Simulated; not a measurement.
**C₂H₄ClSb: an energy map over two coordinates**

How does the energy of C2H4ClSb, SMILES C=[CH][SbH][Cl] change over two coordinates at once? A grid of runs gives the map.

Program: an electronic-structure code. Level of theory: RKS PBE0-D4/def2-SVP. These are calculated values, not measurements.

**1. The starting structure**

SMILES `C=[CH][SbH][Cl]`, 8 atoms, charge 0, spin multiplicity 1.

Atoms are counted from 1 here; the program's logs count them from 0.

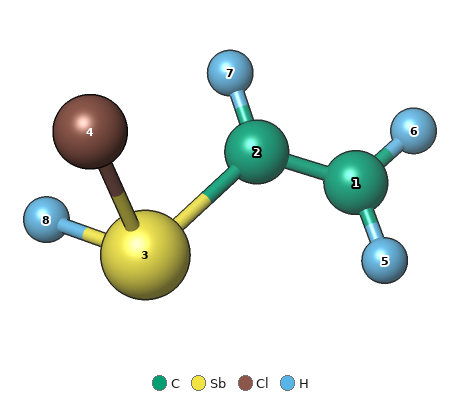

As it starts; carbon teal, antimony yellow, chlorine brown, hydrogen blue; atoms are numbered from 1 in the order of the file.

As a file:

```
C    -0.1127    1.5036   -0.3906
C     0.2274    0.3488    0.2087
Sb   -0.8406   -1.4840   -0.2228
Cl    1.1199   -2.7957   -0.7322
H    -0.9397    1.5719   -1.1201
H     0.4218    2.4469   -0.1790
H     1.0676    0.3050    0.9235
H    -0.8514   -1.9537    1.4566
```

This geometry comes from a loose relaxation at PBE in a small basis, which is not shown.

**2. The minimum at this level**

input.yaml reads:

```yaml
crystal:
  periodic: [false, false, false]
  atoms:
    - { symbol: C, position_ang: [-0.112678, 1.503606, -0.390603] }
    - { symbol: C, position_ang: [0.227407, 0.348822, 0.208698] }
    - { symbol: Sb, position_ang: [-0.840557, -1.483964, -0.222761] }
    - { symbol: Cl, position_ang: [1.119869, -2.795707, -0.73219] }
    - { symbol: H, position_ang: [-0.939689, 1.57194, -1.120092] }
    - { symbol: H, position_ang: [0.421832, 2.446943, -0.17902] }
    - { symbol: H, position_ang: [1.067565, 0.305039, 0.923532] }
    - { symbol: H, position_ang: [-0.851449, -1.953679, 1.456635] }
basis:
  gaussian: { orbitals: def2-SVP }
hamiltonian:
  xc: pbe0
  dispersion: d4
output:
  forces: true
relax:
  f_tol: 0.003
  max_steps: 120
```

Started as:

```
$ dft run input.yaml --threads 1 --pin off --max-ram 2560MiB --backend cpu --events-out ev --progress --plain --runs-dir out
```

Standard output, shortened:

```text
Warning: RAYON_NUM_THREADS=1 ignored (pool sized by the plan → 1); use --threads N
[...]
Functional definition: PBE0
[...]
1087 factors; integrals over basis functions are off by at most 3.6e-4 eV
[...]
mean field -21187.09850667 eV, -778.6115089890 hartree, gradient 3.3e-5 eV, S^2 0.000000; 0 other end points of the search recorded, 0 dependent functions left out
[...]
reference -21187.09853224 eV, -778.6115099288 hartree; 28, 28 occupied and 64, 64 virtual orbitals, 1087 factors
relax step   1: F+E_penalty+E_count = -21187.27018408 eV  Δ(F+E_penalty+E_count) = +0.000e0 eV  max|allowed force component| = 3.870e-1 eV/Å  Δτ_max = 0.0000 Å  (26 SCF iters, accepted)
[...]
relax step   3: F+E_penalty+E_count = -21187.28695138 eV  Δ(F+E_penalty+E_count) = -3.877e-3 eV  max|allowed force component| = 7.102e-2 eV/Å  Δτ_max = 0.0235 Å  (31 SCF iters, accepted)
[...]
relax step   5: F+E_penalty+E_count = -21187.28786496 eV  Δ(F+E_penalty+E_count) = -6.958e-4 eV  max|allowed force component| = 1.353e-2 eV/Å  Δτ_max = 0.0080 Å  (24 SCF iters, accepted)
[...]
relax step   7: F+E_penalty+E_count = -21187.28790628 eV  Δ(F+E_penalty+E_count) = -1.582e-5 eV  max|allowed force component| = 5.333e-3 eV/Å  Δτ_max = 0.0035 Å  (23 SCF iters, accepted)
[...]
relax step   9: F+E_penalty+E_count = -21187.28793999 eV  Δ(F+E_penalty+E_count) = -1.121e-5 eV  max|allowed force component| = 1.508e-2 eV/Å  Δτ_max = 0.0093 Å  (24 SCF iters, accepted)
[...]
relax step  10: F+E_penalty+E_count = -21187.28754905 eV  Δ(F+E_penalty+E_count) = +3.909e-4 eV  max|allowed force component| = 7.277e-2 eV/Å  Δτ_max = 0.0068 Å  (24 SCF iters, rejected (line search))
[...]
relax step  11: F+E_penalty+E_count = -21187.28796355 eV  Δ(F+E_penalty+E_count) = -2.357e-5 eV  max|allowed force component| = 1.306e-3 eV/Å  Δτ_max = 0.0024 Å  (21 SCF iters, accepted)
1087 factors; integrals over basis functions are off by at most 3.6e-4 eV
mean field -21187.11509235 eV, -778.6121185014 hartree, gradient 6.1e-5 eV, S^2 0.000000; 1 other end points of the search recorded, 0 dependent functions left out
[...]
reference -21187.11511776 eV, -778.6121194352 hartree; 28, 28 occupied and 64, 64 virtual orbitals, 1087 factors
Total energy: -21187.28798896 eV, -778.6184723348 hartree
Atom 0 at    -0.116515     1.493264    -0.382202 Å, force     0.000508    -0.001003     0.000818 eV/Å
Atom 1 at     0.234921     0.341706     0.194116 Å, force    -0.001306    -0.000267    -0.000882 eV/Å
Atom 2 at    -0.826427    -1.470022    -0.228471 Å, force     0.000635     0.000997     0.000896 eV/Å
Atom 3 at     1.118389    -2.778596    -0.694559 Å, force     0.000155    -0.000312     0.000056 eV/Å
Atom 4 at    -0.949449     1.565546    -1.091682 Å, force    -0.000616     0.000395    -0.000443 eV/Å
Atom 5 at     0.415445     2.428360    -0.170959 Å, force     0.000149     0.000043    -0.000056 eV/Å
Atom 6 at     1.081642     0.298418     0.888804 Å, force     0.000390    -0.000047     0.000337 eV/Å
Atom 7 at    -0.865706    -1.935677     1.429151 Å, force     0.000085     0.000194    -0.000726 eV/Å
Dipole moment:    -0.376833     0.458789     0.106330 e Å
```

Wall time 54 s (1 thread of Arm Neoverse V1, shared host); peak memory 0.2 GiB.

Step by step:

| step | energy from step 1 (eV) | largest force component (eV/Å) |
| --- | --- | --- |
| 1 | 0.0000 | 0.3870 |
| 2 | -0.0129 | 0.2375 |
| 3 | -0.0168 | 0.0710 |
| 4 | -0.0170 | 0.0723 |
| 5 | -0.0177 | 0.0135 |
| 6 | -0.0177 | 0.0041 |
| 7 | -0.0177 | 0.0053 |
| 8 | -0.0177 | 0.0186 |
| 9 | -0.0178 | 0.0151 |
| 10 | -0.0174 | 0.0728 |
| 11 | -0.0178 | 0.0013 |

Bonds that changed most:

| bond | before (Å) | after (Å) | change (Å) |
| --- | --- | --- | --- |
| Sb3–Cl4 | 2.413 | 2.390 | -0.023 |
| C2–Sb3 | 2.165 | 2.142 | -0.023 |
| Sb3–H8 | 1.744 | 1.722 | -0.022 |
| C1–C2 | 1.345 | 1.335 | -0.010 |
| C1–H5 | 1.105 | 1.097 | -0.008 |
| C1–H6 | 1.105 | 1.096 | -0.008 |
| C2–H7 | 1.104 | 1.096 | -0.008 |

**3. Plan of the scan**

First coordinate, umbrella angle at C1 (between each of its bonds and their common axis; 90 is planar): 11 values from 66.0 to 114.0 °. Second coordinate, change of the bonds C1–C2, C1–H5, C1–H6, all alike: 11 values from −0.129 to 0.200 Å.

Nothing else is relaxed (all other coordinates rigid). Energies count from the relaxed molecule at the same level. Points are written as (first, second).

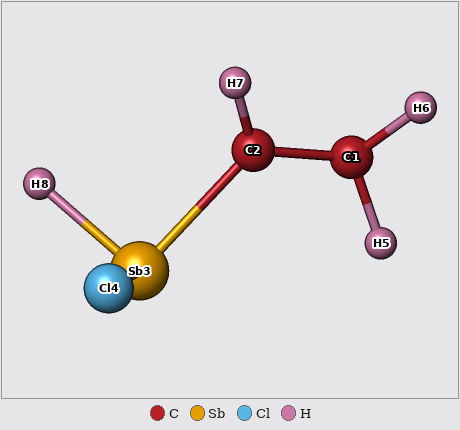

The geometry at (75.6°, 0.101 Å).

Below, 3 of the grid's runs; all are launched alike.

**4. Grid point (75.6°, 0.101 Å)**

input.yaml reads:

```yaml
crystal:
  periodic: [false, false, false]
  atoms:
    - { symbol: C, position_ang: [-0.116515, 1.493264, -0.382202] }
    - { symbol: C, position_ang: [0.473889, 0.226855, -0.051746] }
    - { symbol: Sb, position_ang: [-0.423842, -1.608069, -0.695585] }
    - { symbol: Cl, position_ang: [1.579003, -2.543682, -1.603967] }
    - { symbol: H, position_ang: [-0.810557, 1.514149, -1.357873] }
    - { symbol: H, position_ang: [0.633209, 2.426853, -0.3839] }
    - { symbol: H, position_ang: [1.402225, 0.17598, 0.528777] }
    - { symbol: H, position_ang: [-0.197886, -2.35761, 0.838436] }
basis:
  gaussian: { orbitals: def2-SVP }
hamiltonian:
  xc: pbe0
  dispersion: d4
output:
  forces: true
```

Started as:

```
$ dft run input.yaml --threads 1 --pin off --max-ram 2560MiB --backend cpu --events-out ev --progress --plain --runs-dir out
```

Standard output, shortened:

```text
Warning: RAYON_NUM_THREADS=1 ignored (pool sized by the plan → 1); use --threads N
[...]
[... 1 set-up line as earlier in the session ...]
[...]
995 factors; integrals over basis functions are off by at most 1.3e-3 eV
[...]
mean field -21186.14807103 eV, -778.5765811233 hartree, gradient 5.4e-5 eV, S^2 0.000000; 0 other end points of the search recorded, 0 dependent functions left out
[...]
reference -21186.14809640 eV, -778.5765820558 hartree; 28, 28 occupied and 64, 64 virtual orbitals, 995 factors
Total energy: -21186.31964745 eV, -778.5828864404 hartree
Atom 0 at    -0.116515     1.493264    -0.382202 Å, force     3.364242    -2.128479    -2.853070 eV/Å
Atom 1 at     0.473889     0.226855    -0.051746 Å, force    -1.974761     3.681091    -0.739552 eV/Å
Atom 2 at    -0.423842    -1.608069    -0.695585 Å, force    -0.144038     0.016655     0.047426 eV/Å
Atom 3 at     1.579003    -2.543682    -1.603967 Å, force     0.018015     0.046452     0.022715 eV/Å
Atom 4 at    -0.810557     1.514149    -1.357873 Å, force     0.783431     0.018973     2.634450 eV/Å
Atom 5 at     0.633209     2.426853    -0.383900 Å, force    -1.988058    -1.727822     0.723005 eV/Å
Atom 6 at     1.402225     0.175980     0.528777 Å, force    -0.057753     0.115342     0.167565 eV/Å
Atom 7 at    -0.197886    -2.357610     0.838436 Å, force    -0.001077    -0.022213    -0.002538 eV/Å
Dipole moment:    -0.316927     0.290916     0.139503 e Å
```

Run time: 4.1 s. Hardware: 1 thread of Arm Neoverse V1, shared host; peak memory 0.18 GiB.

That is 93 kJ/mol from the zero.

**5. Grid point (104.4°, 0.068 Å)**

input.yaml reads:

```yaml
crystal:
  periodic: [false, false, false]
  atoms:
    - { symbol: C, position_ang: [-0.116515, 1.493264, -0.382202] }
    - { symbol: C, position_ang: [0.022336, 0.386101, 0.467978] }
    - { symbol: Sb, position_ang: [-1.22033, -1.342897, 0.236153] }
    - { symbol: Cl, position_ang: [0.571061, -2.924764, 0.25914] }
    - { symbol: H, position_ang: [-1.155016, 1.621607, -0.893242] }
    - { symbol: H, position_ang: [0.249012, 2.509141, 0.05383] }
    - { symbol: H, position_ang: [0.777681, 0.380918, 1.262225] }
    - { symbol: H, position_ang: [-1.495958, -1.478914, 1.930738] }
basis:
  gaussian: { orbitals: def2-SVP }
hamiltonian:
  xc: pbe0
  dispersion: d4
output:
  forces: true
```

Started as:

```
$ dft run input.yaml --threads 1 --pin off --max-ram 2560MiB --backend cpu --events-out ev --progress --plain --runs-dir out
```

Standard output, shortened:

```text
Warning: RAYON_NUM_THREADS=1 ignored (pool sized by the plan → 1); use --threads N
[...]
[... 1 set-up line as earlier in the session ...]
[...]
995 factors; integrals over basis functions are off by at most 1.0e-3 eV
[...]
mean field -21186.42437888 eV, -778.5867352496 hartree, gradient 5.1e-5 eV, S^2 0.000000; 0 other end points of the search recorded, 0 dependent functions left out
[...]
reference -21186.42440430 eV, -778.5867361838 hartree; 28, 28 occupied and 64, 64 virtual orbitals, 995 factors
Total energy: -21186.59645279 eV, -778.5930588492 hartree
Atom 0 at    -0.116515     1.493264    -0.382202 Å, force    -2.335929    -0.023221     3.602870 eV/Å
Atom 1 at     0.022336     0.386101     0.467978 Å, force    -0.076757     2.129533    -2.056669 eV/Å
Atom 2 at    -1.220330    -1.342897     0.236153 Å, force     0.052468    -0.033514    -0.129357 eV/Å
Atom 3 at     0.571061    -2.924764     0.259140 Å, force    -0.012170    -0.022790     0.005289 eV/Å
Atom 4 at    -1.155016     1.621607    -0.893242 Å, force     2.044143    -0.446641    -0.045854 eV/Å
Atom 5 at     0.249012     2.509141     0.053830 Å, force     0.132904    -1.643201    -1.282352 eV/Å
Atom 6 at     0.777681     0.380918     1.262225 Å, force     0.165819    -0.004465    -0.112442 eV/Å
Atom 7 at    -1.495958    -1.478914     1.930738 Å, force     0.029522     0.044298     0.018515 eV/Å
Dipole moment:    -0.397410     0.482854     0.090888 e Å
```

Wall time 4.1 s (1 thread of Arm Neoverse V1, shared host); peak memory 0.18 GiB.

On the map this point reads 67 kJ/mol.

**6. Grid point (90.0°, 0.002 Å)**

input.yaml reads:

```yaml
crystal:
  periodic: [false, false, false]
  atoms:
    - { symbol: C, position_ang: [-0.116515, 1.493264, -0.382202] }
    - { symbol: C, position_ang: [0.235553, 0.339949, 0.194853] }
    - { symbol: Sb, position_ang: [-0.825709, -1.471805, -0.227837] }
    - { symbol: Cl, position_ang: [1.119161, -2.780216, -0.69416] }
    - { symbol: H, position_ang: [-0.950882, 1.565652, -1.09308] }
    - { symbol: H, position_ang: [0.416502, 2.430041, -0.170677] }
    - { symbol: H, position_ang: [1.082317, 0.29665, 0.889488] }
    - { symbol: H, position_ang: [-0.864861, -1.937614, 1.429744] }
basis:
  gaussian: { orbitals: def2-SVP }
hamiltonian:
  xc: pbe0
  dispersion: d4
output:
  forces: true
```

Started as:

```
$ dft run input.yaml --threads 1 --pin off --max-ram 2560MiB --backend cpu --events-out ev --progress --plain --runs-dir out
```

Standard output, shortened:

```text
Warning: RAYON_NUM_THREADS=1 ignored (pool sized by the plan → 1); use --threads N
[...]
[... 1 set-up line as earlier in the session ...]
[...]
992 factors; integrals over basis functions are off by at most 1.3e-3 eV
[...]
mean field -21187.11486340 eV, -778.6121100876 hartree, gradient 4.0e-5 eV, S^2 0.000000; 0 other end points of the search recorded, 0 dependent functions left out
[...]
reference -21187.11488882 eV, -778.6121110218 hartree; 28, 28 occupied and 64, 64 virtual orbitals, 992 factors
Total energy: -21187.28771826 eV, -778.6184623866 hartree
Atom 0 at    -0.116515     1.493264    -0.382202 Å, force     0.016119    -0.043757     0.021865 eV/Å
Atom 1 at     0.235553     0.339949     0.194853 Å, force    -0.035875     0.102462    -0.054058 eV/Å
Atom 2 at    -0.825709    -1.471805    -0.227837 Å, force     0.000192     0.003805    -0.000197 eV/Å
Atom 3 at     1.119161    -2.780216    -0.694160 Å, force     0.000291    -0.000334     0.000171 eV/Å
Atom 4 at    -0.950882     1.565652    -1.093080 Å, force     0.052195    -0.005688     0.045713 eV/Å
Atom 5 at     0.416502     2.430041    -0.170677 Å, force    -0.033917    -0.060201    -0.012590 eV/Å
Atom 6 at     1.082317     0.296650     0.889488 Å, force     0.000563     0.003372    -0.000352 eV/Å
Atom 7 at    -0.864861    -1.937614     1.429744 Å, force     0.000433     0.000341    -0.000553 eV/Å
Dipole moment:    -0.376892     0.458553     0.106312 e Å
```

Run time: 4 s. Hardware: 1 thread of Arm Neoverse V1, shared host; peak memory 0.18 GiB.

That is 0 kJ/mol from the zero.

**7. All points together**

121 points were computed. Energies in kJ/mol, from the relaxed molecule at the same level:

| change of the bonds C1–C2, C1–H5, C1–H6, all alike (Å) ↓, umbrella angle at C1 (between each of its bonds and their common axis; 90 is planar) (°) → | 66.0 | 70.8 | 75.6 | 80.4 | 85.2 | 90.0 | 94.8 | 99.6 | 104.4 | 109.2 | 114.0 |
| --- | --- | --- | --- | --- | --- | --- | --- | --- | --- | --- | --- |
| 0.200 | 269 | 238 | 214 | 197 | 187 | 184 | 187 | 196 | 213 | 236 | 267 |
| 0.167 | 227 | 194 | 168 | 150 | 139 | 135 | 139 | 149 | 167 | 193 | 226 |
| 0.134 | 191 | 155 | 128 | 108 | 96 | 92 | 96 | 107 | 127 | 154 | 190 |
| 0.101 | 161 | 123 | 93 | 72 | 60 | 55 | 59 | 72 | 93 | 122 | 161 |
| 0.068 | 140 | 99 | 67 | 45 | 31 | 27 | 31 | 44 | 67 | 98 | 139 |
| 0.035 | 128 | 84 | 51 | 27 | 12 | 7 | 12 | 26 | 50 | 84 | 127 |
| 0.002 | 127 | 81 | 46 | 20 | 5 | 0 | 5 | 20 | 46 | 81 | 127 |
| −0.031 | 141 | 92 | 55 | 28 | 12 | 7 | 12 | 28 | 55 | 93 | 142 |
| −0.063 | 170 | 119 | 80 | 51 | 35 | 29 | 35 | 52 | 80 | 120 | 171 |
| −0.096 | 220 | 166 | 125 | 95 | 77 | 71 | 78 | 95 | 125 | 167 | 222 |
| −0.129 | 294 | 237 | 194 | 162 | 144 | 138 | 144 | 163 | 194 | 238 | 295 |

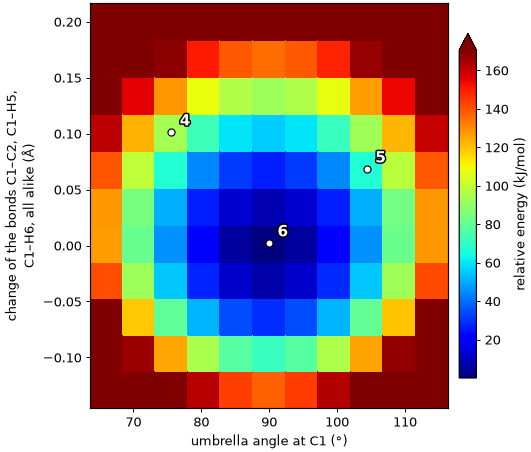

The map; numbers mark the steps of this session that print a point's run. Drawn: one coloured cell a grid point, one colour for all values above the top of the scale.

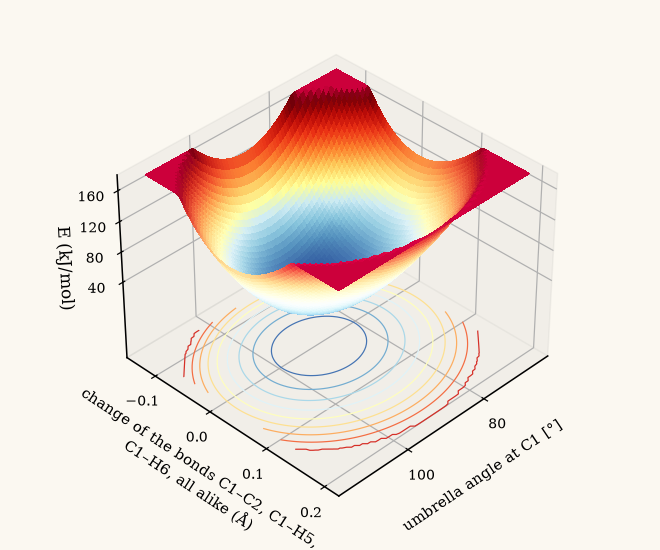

The same map in relief. In the figure: a relief with its contours projected below, the highest walls cut off.

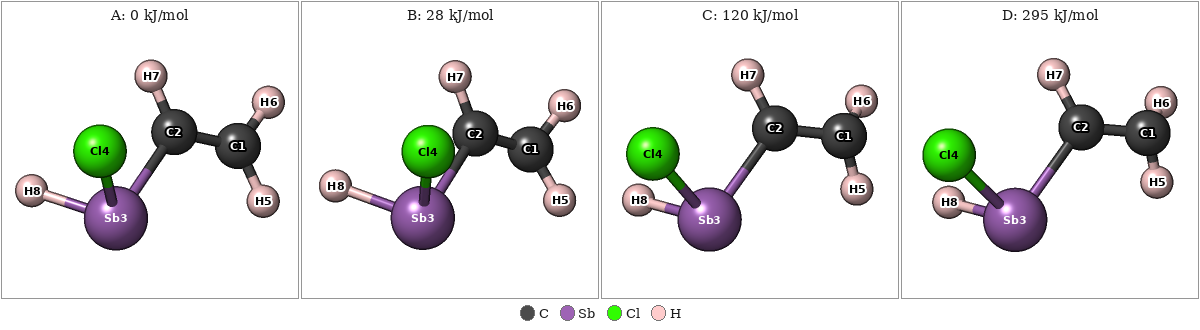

Structures on the grid, at one scale: A at (90.0°, 0.002 Å); B at (80.4°, −0.031 Å); C at (109.2°, −0.063 Å); D at (114.0°, −0.129 Å).

The dipole moment (D) at each point:

```tsv
change of the bonds C1–C2, C1–H5, C1–H6, all alike (Å) ↓, umbrella angle at C1 (between each of its bonds and their common axis; 90 is planar) (°) →	66.0	70.8	75.6	80.4	85.2	90.0	94.8	99.6	104.4	109.2	114.0
0.200	1.35	1.71	2.08	2.42	2.69	2.88	3.00	3.04	3.03	2.97	2.90
0.167	1.39	1.75	2.11	2.43	2.69	2.88	3.00	3.04	3.03	2.98	2.91
0.134	1.44	1.79	2.14	2.45	2.70	2.88	2.99	3.04	3.03	2.99	2.92
0.101	1.49	1.84	2.17	2.47	2.71	2.88	2.99	3.04	3.03	2.99	2.93
0.068	1.55	1.88	2.20	2.49	2.72	2.89	2.99	3.04	3.04	3.00	2.94
0.035	1.60	1.93	2.24	2.51	2.73	2.89	2.99	3.04	3.04	3.01	2.95
0.002	1.66	1.98	2.27	2.54	2.74	2.90	2.99	3.04	3.05	3.02	2.97
−0.031	1.72	2.03	2.31	2.56	2.76	2.91	3.00	3.05	3.05	3.03	2.98
−0.063	1.78	2.08	2.35	2.59	2.78	2.92	3.01	3.06	3.07	3.04	3.00
−0.096	1.84	2.13	2.40	2.62	2.80	2.94	3.02	3.07	3.08	3.06	3.02
−0.129	1.91	2.19	2.45	2.66	2.83	2.96	3.04	3.09	3.10	3.08	3.04
```

**8. Results**

| quantity | value |
| --- | --- |
| lowest point | (90.0°, 0.002 Å), 0 kJ/mol |
| highest computed point | (114.0°, −0.129 Å), 295 kJ/mol above the lowest |
| dipole moment (D) | 1.35 at (66.0°, 0.200 Å) to 3.10 at (104.4°, −0.129 Å); 2.90 at the lowest point |
| time for the whole task | 13 min on 1 thread, shared host |

What this shows: The lowest computed point is at (90.0°, 0.002 Å), 0 kJ/mol from the relaxed molecule at the same level. The grid is coarse, so the true minimum lies between grid points and may sit elsewhere than the lowest one. No other kind of well shows on this grid. The highest computed point, (114.0°, −0.129 Å), lies 295 kJ/mol above the lowest. Round the minimum the two coordinates are nearly uncoupled.
